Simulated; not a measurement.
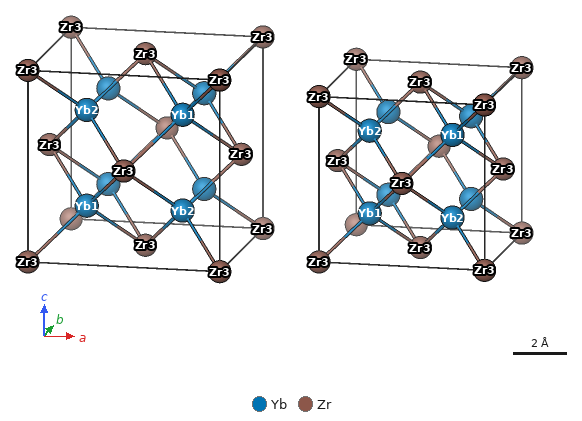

Two geometries of solid Yb$_{2}$Zr (a generated structure, set up in Fm-3m) (coarse preliminary run), drawn at one scale. One is the start of a relaxation, the other its converged end. Style: ball-and-stick. Shown: the conventional cell (4 times the calculation's cell), slightly off an axis. Lengths and directions refer to the drawn axes.

Method: DFT PBE, scalar-relativistic, plane waves, PAW. Set-up: plane-wave cutoff 420 eV; k-point mesh 6 × 6 × 6; occupations gaussian; smearing width 0.1 eV; no spin polarisation; cell and atoms relaxed; force threshold 0.04 eV/Å; at most 70 steps.

> Which of the two is the end point?

The left one is the relaxed one. After 5 accepted moves (7 points after the start) the energy has fallen by 674 meV per atom. All forces vanish by symmetry, so only the cell relaxes. Pressure: 22.30 GPa at the start and 0.36 GPa at the end. The SCF was repeated twice at an unchanged geometry on a basis and grid sized afresh for the cell, which shifted the energy by 16.0 meV per atom at most. The atoms keep their places relative to the cell (all moves are under 0.005 Å). The drawn cell changes as follows: a = b = c 6.441 → 7.460 Å (+15.8 %); the volume changes by +55.4 %. Near-neighbour distances that change, for instance: Yb1–Yb2 3.221 → 3.730 Å, Yb1–Zr3 2.789 → 3.230 Å. The space group stays Fm-3m (No. 225).

Limits of the set-up: 4f states are treated without a Hubbard U.

The PBE cell relaxation behind this (3 atoms in its input) took 39 s (wall time) on one thread of Intel Xeon, with a peak memory of 0.44 GiB. Command: `dft run input.yaml --threads 1 --pin off --max-ram 2560MiB --backend cpu --events-out ev --progress --plain --runs-dir out`. The host was shared with other jobs. The program was a development build.
